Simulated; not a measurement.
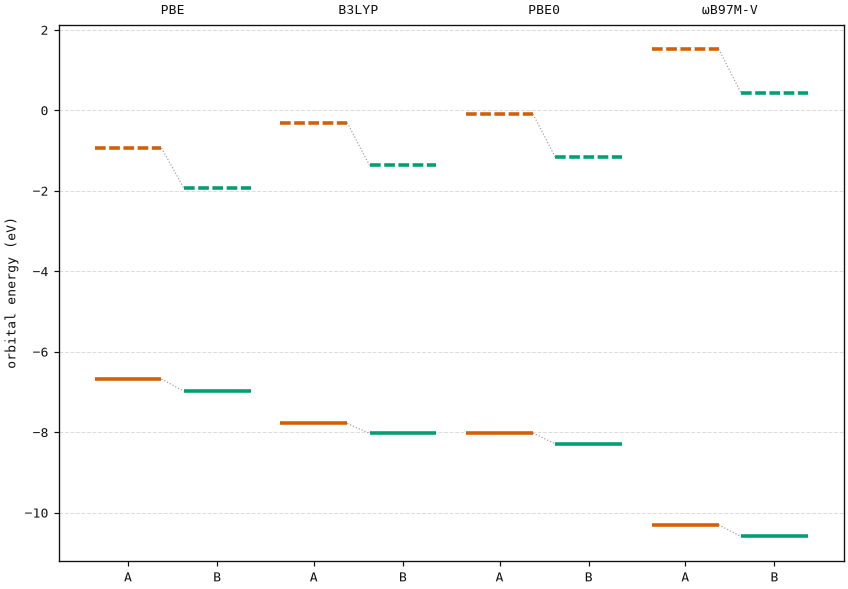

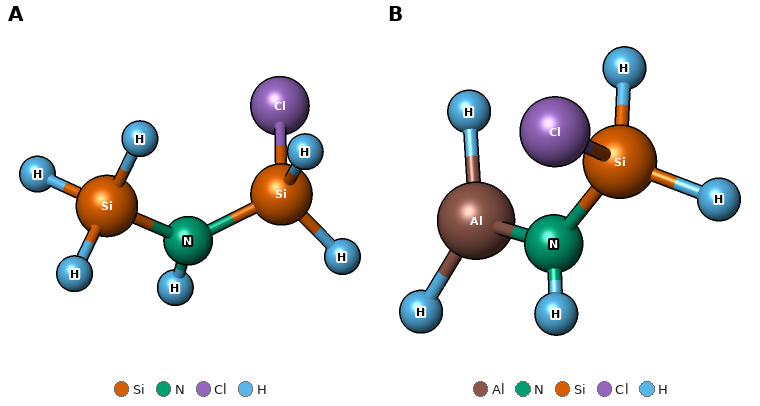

One change: A, Si₂NH₆Cl (SMILES [SiH3]N[SiH2]Cl), becomes B, AlSiNH₅Cl (SMILES [AlH2][NH][SiH2]Cl). SiH₃ on N is replaced by AlH₂. HOMO (solid) and LUMO (dashed) computed in def2-TZVPP at PBE0-D4/def2-TZVP geometries, both minima by their frequencies, gas phase. Empty levels above zero depend strongly on the basis.

> What does the change do to HOMO and LUMO?

PBE: the HOMO falls by 0.30 eV, the LUMO falls by 0.99 eV, and the separation goes from 5.74 to 5.05 eV. B3LYP: the HOMO falls by 0.25 eV, the LUMO falls by 1.06 eV, and the separation goes from 7.47 to 6.66 eV. PBE0: the HOMO falls by 0.27 eV, the LUMO falls by 1.07 eV, and the separation goes from 7.93 to 7.13 eV. ωB97M-V: the HOMO falls by 0.29 eV, the LUMO falls by 1.09 eV, and the separation goes from 11.82 to 11.02 eV.

> Do the functionals agree on the effect?

They agree on the direction for both levels; the HOMO shift lies between −0.30 and −0.25 eV and the LUMO shift between −1.09 and −0.99 eV, while the separations themselves differ by up to 6.1 eV between functionals.

Caveats: one conformer of each flexible molecule.
